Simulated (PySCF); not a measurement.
# C₄H₆GeO: core binding energies at several levels of theory, part 2 of 4

PySCF 2.14.0. Atoms count from 0.

## Step 5: Core-electron binding energies: PBE0, X2C

The job: settings as JSON, then the geometry in Å.

```
{"job": {"kind": "xps", "xc": "PBE0"}, "charge": 0, "multiplicity": 1}
C      0.199667    -1.620667    -1.316153
C      0.449341    -1.407941    -0.020198
C      0.900841    -1.840708     1.290144
C      0.480656    -0.589959     1.153764
O      0.253327     0.571445     1.708352
Ge    -0.423543     1.919453     0.670048
H     -0.199390    -0.823441    -1.946564
H      0.389713    -2.593166    -1.773632
H      1.295472    -2.644750     1.905517
H     -1.775455     1.438789     0.130072
H      0.595841     2.189619    -0.442728
H     -0.546733     3.070850     1.668820
```

Level: delta-SCF UKS PBE0, pcX-2 on the ionised atom, pcseg-1 elsewhere, spin-free X2C.

Log:

```text
ground state, core basis on atom 0 (C), 158 functions
  cycle   1  E = -2324.59639599  |g| = 6.04e-01
  cycle   2  E = -2324.49650289  |g| = 9.33e-01
  cycle   3  E = -2324.67348522  |g| = 1.54e-01
  cycle   4  E = -2324.67864507  |g| = 4.92e-02
  cycle   5  E = -2324.67916317  |g| = 1.86e-02
  cycle   6  E = -2324.67924794  |g| = 3.34e-03
  cycle   7  E = -2324.67925007  |g| = 1.41e-03
  cycle   8  E = -2324.67925013  |g| = 1.63e-04
  E(ground) = -2324.68230993 Eh
hole in C 1s of atom 0
  cycle   1  E = -2313.49903124  |g| = 1.52e+00
  cycle   2  E = -2312.95966395  |g| = 1.72e+00
  cycle   3  E = -2314.00243755  |g| = 3.84e-01
  cycle   4  E = -2314.04749040  |g| = 2.40e-01
  cycle   5  E = -2314.07517096  |g| = 4.87e-02
  cycle   6  E = -2314.07599033  |g| = 1.97e-02
  cycle   7  E = -2314.07615309  |g| = 6.54e-03
  cycle   8  E = -2314.07617216  |g| = 2.02e-03
  cycle   9  E = -2314.07617777  |g| = 9.42e-04
  cycle  10  E = -2314.07617832  |g| = 5.52e-04
  cycle  11  E = -2314.07617787  |g| = 1.16e-04
  E(ion) = -2314.07920258 Eh   <S^2> = 0.7661   hole on atom = 1.000   binding energy = 288.525 eV
ground state, core basis on atom 1 (C), 158 functions
  cycle   1  E = -2324.68224228  |g| = 6.11e-02
  cycle   2  E = -2324.68210514  |g| = 3.24e-02
  cycle   3  E = -2324.68214893  |g| = 2.95e-02
  cycle   4  E = -2324.68235936  |g| = 4.11e-03
  cycle   5  E = -2324.68236281  |g| = 6.54e-04
  cycle   6  E = -2324.68236417  |g| = 2.02e-04
  E(ground) = -2324.68544690 Eh
hole in C 1s of atom 1
  cycle   1  E = -2313.43725563  |g| = 1.52e+00
  cycle   2  E = -2312.68850079  |g| = 1.92e+00
  cycle   3  E = -2313.93065828  |g| = 4.34e-01
  cycle   4  E = -2313.96665728  |g| = 3.17e-01
  cycle   5  E = -2314.00746075  |g| = 7.01e-02
  cycle   6  E = -2314.00963841  |g| = 2.29e-02
  cycle   7  E = -2314.00994374  |g| = 7.35e-03
  cycle   8  E = -2314.01002789  |g| = 4.24e-03
  cycle   9  E = -2314.01012312  |g| = 2.60e-03
  cycle  10  E = -2314.01017337  |g| = 2.26e-03
  cycle  11  E = -2314.01018410  |g| = 8.65e-04
  cycle  12  E = -2314.01018866  |g| = 3.38e-04
  E(ion) = -2314.01323722 Eh   <S^2> = 0.8035   hole on atom = 1.000   binding energy = 290.406 eV
ground state, core basis on atom 2 (C), 158 functions
  cycle   1  E = -2324.68070565  |g| = 6.07e-02
  cycle   2  E = -2324.68059992  |g| = 2.86e-02
  cycle   3  E = -2324.68059425  |g| = 2.89e-02
  cycle   4  E = -2324.68079311  |g| = 5.10e-03
  cycle   5  E = -2324.68079876  |g| = 5.13e-04
  cycle   6  E = -2324.68079762  |g| = 1.45e-04
  E(ground) = -2324.68424851 Eh
hole in C 1s of atom 2
  cycle   1  E = -2313.43884505  |g| = 1.52e+00
  cycle   2  E = -2312.51103307  |g| = 1.97e+00
  cycle   3  E = -2313.88752885  |g| = 5.37e-01
  cycle   4  E = -2313.97008234  |g| = 3.53e-01
  cycle   5  E = -2314.02192485  |g| = 9.08e-02
  cycle   6  E = -2314.02527327  |g| = 2.15e-02
  cycle   7  E = -2314.02550406  |g| = 9.11e-03
  cycle   8  E = -2314.02556562  |g| = 3.82e-03
  cycle   9  E = -2314.02559984  |g| = 1.92e-03
  cycle  10  E = -2314.02562264  |g| = 9.88e-04
  cycle  11  E = -2314.02562677  |g| = 4.75e-04
  E(ion) = -2314.02905018 Eh   <S^2> = 0.7874   hole on atom = 1.000   binding energy = 289.943 eV
ground state, core basis on atom 3 (C), 158 functions
  cycle   1  E = -2324.68414121  |g| = 6.36e-02
  cycle   2  E = -2324.68386600  |g| = 4.37e-02
  cycle   3  E = -2324.68406899  |g| = 3.19e-02
  cycle   4  E = -2324.68430755  |g| = 6.86e-03
  cycle   5  E = -2324.68431674  |g| = 4.08e-04
  E(ground) = -2324.68764429 Eh
hole in C 1s of atom 3
  cycle   1  E = -2313.37461218  |g| = 1.53e+00
  cycle   2  E = -2312.15421208  |g| = 2.14e+00
  cycle   3  E = -2313.79280963  |g| = 5.46e-01
  cycle   4  E = -2313.87779975  |g| = 3.73e-01
  cycle   5  E = -2313.93991684  |g| = 1.29e-01
  cycle   6  E = -2313.94583256  |g| = 4.28e-02
  cycle   7  E = -2313.94675233  |g| = 1.49e-02
  cycle   8  E = -2313.94698523  |g| = 6.45e-03
  cycle   9  E = -2313.94713965  |g| = 4.52e-03
  cycle  10  E = -2313.94729579  |g| = 3.68e-03
  cycle  11  E = -2313.94734553  |g| = 1.09e-03
  cycle  12  E = -2313.94734624  |g| = 4.99e-04
  E(ion) = -2313.95069670 Eh   <S^2> = 0.8511   hole on atom = 1.000   binding energy = 292.167 eV
ground state, core basis on atom 4 (O), 158 functions
  cycle   1  E = -2324.70903530  |g| = 9.61e-02
  cycle   2  E = -2324.70844461  |g| = 7.05e-02
  cycle   3  E = -2324.70880237  |g| = 5.47e-02
  cycle   4  E = -2324.70932915  |g| = 8.11e-03
  cycle   5  E = -2324.70934465  |g| = 1.32e-03
  cycle   6  E = -2324.70934655  |g| = 2.53e-04
  E(ground) = -2324.71235884 Eh
hole in O 1s of atom 4
  cycle   1  E = -2304.08684919  |g| = 2.24e+00
  cycle   2  E = -2303.20915094  |g| = 2.41e+00
  cycle   3  E = -2304.70596269  |g| = 6.77e-01
  cycle   4  E = -2304.81910603  |g| = 4.84e-01
  cycle   5  E = -2304.93235141  |g| = 5.98e-02
  cycle   6  E = -2304.93348311  |g| = 2.03e-02
  cycle   7  E = -2304.93369355  |g| = 5.38e-03
  cycle   8  E = -2304.93370685  |g| = 2.07e-03
  cycle   9  E = -2304.93370755  |g| = 8.07e-04
  cycle  10  E = -2304.93370794  |g| = 4.36e-04
  E(ion) = -2304.93659411 Eh   <S^2> = 0.7593   hole on atom = 1.000   binding energy = 538.126 eV
```

Run time: 55 s. Hardware: 1 thread of Arm Neoverse V2, shared host; peak memory 0.66 GiB.

Binding energies by hole, beside the orbital energy of the ground state; the difference holds orbital relaxation and, for a density functional, its self-interaction error:

```
     hole  stands for                                    environment          ΔSCF (eV)  −ε (eV)   ⟨S²⟩
C1s on C0          C0                           terminal =CH2 carbon             288.53    277.3  0.766
C1s on C1          C1                fully substituted alkene carbon             290.41    279.0  0.804
C1s on C2          C2  β carbon of an enol-ether or enamine type C=C             289.94    278.9  0.787
C1s on C3          C3                   alkene carbon bearing oxygen  292.17 (doubtful)    280.8  0.851
O1s on O4          O4                         oxygen bonded to C, Ge             538.13    524.3  0.759
```

Doubtful: the ion did not converge, its hole moved, or its ⟨S²⟩ is well above 0.75.

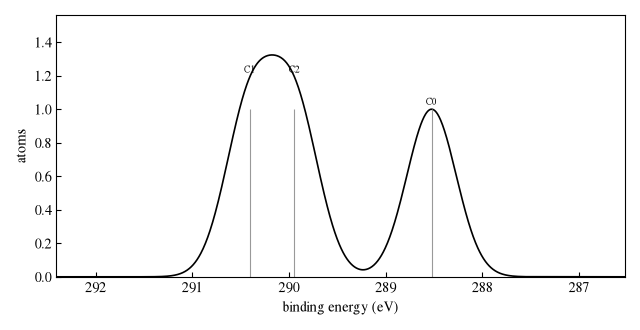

The C1s photoelectron lines, weighted by the number of atoms. Only 3 of the 4 C atoms are covered by sound results. Lines are broadened to a width of 0.60 eV (Gaussian).

## Step 6: Core holes by ΔSCF: PBE, X2C

Same as in step 5 but for these lines:

```diff
@@ -1,2 +1,2 @@
-{"job": {"kind": "xps", "xc": "PBE0"}, "charge": 0, "multiplicity": 1}
+{"job": {"kind": "xps", "xc": "PBE"}, "charge": 0, "multiplicity": 1}
 C      0.199667    -1.620667    -1.316153
```

Method: delta-SCF UKS PBE, pcX-2 on the ionised atom, pcseg-1 elsewhere, spin-free X2C.

Log:

```text
ground state, core basis on atom 0 (C), 158 functions
  cycle   1  E = -2324.50472712  |g| = 7.35e-01
  cycle   2  E = -2324.09618221  |g| = 1.54e+00
  cycle   3  E = -2324.59465755  |g| = 3.75e-01
  cycle   4  E = -2324.62705568  |g| = 1.03e-01
  cycle   5  E = -2324.62908745  |g| = 5.22e-02
  cycle   6  E = -2324.62976221  |g| = 1.11e-02
  cycle   7  E = -2324.62978763  |g| = 4.61e-03
  cycle   8  E = -2324.62979511  |g| = 6.31e-04
  cycle   9  E = -2324.62979256  |g| = 3.94e-04
  E(ground) = -2324.63402263 Eh
hole in C 1s of atom 0
  cycle   1  E = -2313.46187130  |g| = 1.53e+00
  cycle   2  E = -2312.19482224  |g| = 2.17e+00
  cycle   3  E = -2313.86157761  |g| = 5.85e-01
  cycle   4  E = -2313.91658302  |g| = 5.08e-01
  cycle   5  E = -2314.03301075  |g| = 1.18e-01
  cycle   6  E = -2314.03682330  |g| = 6.94e-02
  cycle   7  E = -2314.03877859  |g| = 1.93e-02
  cycle   8  E = -2314.03896018  |g| = 4.53e-03
  cycle   9  E = -2314.03897012  |g| = 1.79e-03
  cycle  10  E = -2314.03897306  |g| = 3.71e-04
  E(ion) = -2314.04315678 Eh   <S^2> = 0.7626   hole on atom = 1.000   binding energy = 288.192 eV
ground state, core basis on atom 1 (C), 158 functions
  cycle   1  E = -2324.63173217  |g| = 7.57e-02
  cycle   2  E = -2324.63116547  |g| = 5.37e-02
  cycle   3  E = -2324.63098684  |g| = 5.96e-02
  cycle   4  E = -2324.63184444  |g| = 1.48e-02
  cycle   5  E = -2324.63190324  |g| = 2.72e-03
  cycle   6  E = -2324.63190336  |g| = 7.07e-04
  cycle   7  E = -2324.63190218  |g| = 2.20e-04
  E(ground) = -2324.63616645 Eh
hole in C 1s of atom 1
  cycle   1  E = -2313.40533503  |g| = 1.54e+00
  cycle   2  E = -2311.83617616  |g| = 2.41e+00
  cycle   3  E = -2313.78782073  |g| = 6.66e-01
  cycle   4  E = -2313.75542228  |g| = 7.04e-01
  cycle   5  E = -2313.95978130  |g| = 1.86e-01
  cycle   6  E = -2313.97459064  |g| = 8.83e-02
  cycle   7  E = -2313.97834395  |g| = 2.37e-02
  cycle   8  E = -2313.97849982  |g| = 1.42e-02
  cycle   9  E = -2313.97860786  |g| = 5.40e-03
  cycle  10  E = -2313.97862548  |g| = 9.97e-04
  cycle  11  E = -2313.97862808  |g| = 4.64e-04
  E(ion) = -2313.98285356 Eh   <S^2> = 0.7733   hole on atom = 1.000   binding energy = 289.891 eV
ground state, core basis on atom 2 (C), 158 functions
  cycle   1  E = -2324.63026841  |g| = 7.50e-02
  cycle   2  E = -2324.62980836  |g| = 4.75e-02
  cycle   3  E = -2324.62917613  |g| = 6.84e-02
  cycle   4  E = -2324.63032252  |g| = 1.61e-02
  cycle   5  E = -2324.63038050  |g| = 1.85e-03
  cycle   6  E = -2324.63038193  |g| = 4.57e-04
  E(ground) = -2324.63510956 Eh
hole in C 1s of atom 2
  cycle   1  E = -2313.40407785  |g| = 1.53e+00
  cycle   2  E = -2311.54298902  |g| = 2.46e+00
  cycle   3  E = -2313.70415698  |g| = 7.60e-01
  cycle   4  E = -2313.78003664  |g| = 6.74e-01
  cycle   5  E = -2313.97516133  |g| = 1.82e-01
  cycle   6  E = -2313.98817427  |g| = 7.45e-02
  cycle   7  E = -2313.99056283  |g| = 3.20e-02
  cycle   8  E = -2313.99105673  |g| = 6.59e-03
  cycle   9  E = -2313.99107912  |g| = 1.57e-03
  cycle  10  E = -2313.99108255  |g| = 8.08e-04
  cycle  11  E = -2313.99108288  |g| = 4.40e-04
  E(ion) = -2313.99578154 Eh   <S^2> = 0.7744   hole on atom = 1.000   binding energy = 289.511 eV
ground state, core basis on atom 3 (C), 158 functions
  cycle   1  E = -2324.63335760  |g| = 7.84e-02
  cycle   2  E = -2324.63237225  |g| = 7.06e-02
  cycle   3  E = -2324.63257116  |g| = 6.29e-02
  cycle   4  E = -2324.63347911  |g| = 2.24e-02
  cycle   5  E = -2324.63358122  |g| = 1.89e-03
  cycle   6  E = -2324.63358364  |g| = 6.22e-04
  cycle   7  E = -2324.63358108  |g| = 2.01e-04
  E(ground) = -2324.63814751 Eh
hole in C 1s of atom 3
  cycle   1  E = -2313.34292717  |g| = 1.54e+00
  cycle   2  E = -2310.95070944  |g| = 2.69e+00
  cycle   3  E = -2313.61050147  |g| = 7.52e-01
  cycle   4  E = -2313.58657642  |g| = 7.82e-01
  cycle   5  E = -2313.87832649  |g| = 2.90e-01
  cycle   6  E = -2313.89926961  |g| = 1.76e-01
  cycle   7  E = -2313.91453655  |g| = 5.53e-02
  cycle   8  E = -2313.91593759  |g| = 1.53e-02
  cycle   9  E = -2313.91605876  |g| = 5.97e-03
  cycle  10  E = -2313.91608086  |g| = 2.68e-03
  cycle  11  E = -2313.91609066  |g| = 1.09e-03
  cycle  12  E = -2313.91609673  |g| = 3.88e-04
  E(ion) = -2313.92068805 Eh   <S^2> = 0.8022   hole on atom = 1.000   binding energy = 291.637 eV
ground state, core basis on atom 4 (O), 158 functions
  cycle   1  E = -2324.65812294  |g| = 1.21e-01
  cycle   2  E = -2324.65531847  |g| = 1.33e-01
  cycle   3  E = -2324.65655497  |g| = 1.02e-01
  cycle   4  E = -2324.65840875  |g| = 2.78e-02
  cycle   5  E = -2324.65860430  |g| = 3.42e-03
  cycle   6  E = -2324.65860950  |g| = 1.29e-03
  cycle   7  E = -2324.65861148  |g| = 4.48e-04
  E(ground) = -2324.66276488 Eh
hole in O 1s of atom 4
  cycle   1  E = -2304.04405000  |g| = 2.26e+00
  cycle   2  E = -2300.34085462  |g| = 3.32e+00
  cycle   3  E = -2304.04456492  |g| = 1.18e+00
  cycle   4  E = -2304.58907277  |g| = 7.74e-01
  cycle   5  E = -2304.83357004  |g| = 3.37e-01
  cycle   6  E = -2304.88198826  |g| = 1.41e-01
  cycle   7  E = -2304.89168965  |g| = 4.04e-02
  cycle   8  E = -2304.89245718  |g| = 5.56e-03
  cycle   9  E = -2304.89246877  |g| = 2.41e-03
  cycle  10  E = -2304.89247073  |g| = 1.36e-03
  cycle  11  E = -2304.89247204  |g| = 2.61e-04
  E(ion) = -2304.89646297 Eh   <S^2> = 0.7575   hole on atom = 1.000   binding energy = 537.868 eV
```

It took 26 s on 1 thread of Arm Neoverse V2, shared host; peak memory 0.55 GiB.

Binding energies by hole, beside the orbital energy of the ground state; the difference holds orbital relaxation and, for a density functional, its self-interaction error:

```
     hole  stands for                                    environment  ΔSCF (eV)  −ε (eV)   ⟨S²⟩
C1s on C0          C0                           terminal =CH2 carbon     288.19    268.0  0.763
C1s on C1          C1                fully substituted alkene carbon     289.89    269.6  0.773
C1s on C2          C2  β carbon of an enol-ether or enamine type C=C     289.51    269.6  0.774
C1s on C3          C3                   alkene carbon bearing oxygen     291.64    271.4  0.802
O1s on O4          O4                         oxygen bonded to C, Ge     537.87    511.9  0.758
```

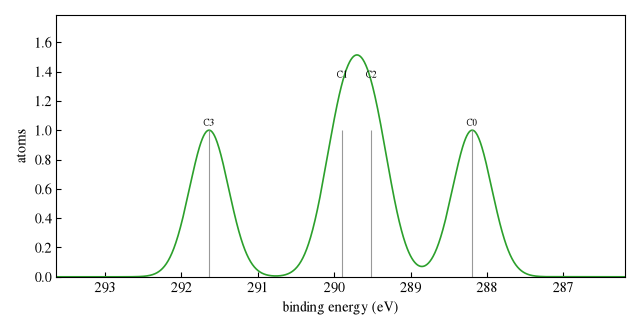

The C1s photoelectron lines, weighted by the number of atoms. Lines are broadened to a width of 0.60 eV (Gaussian).

(Part 2 of 4 ends here.)
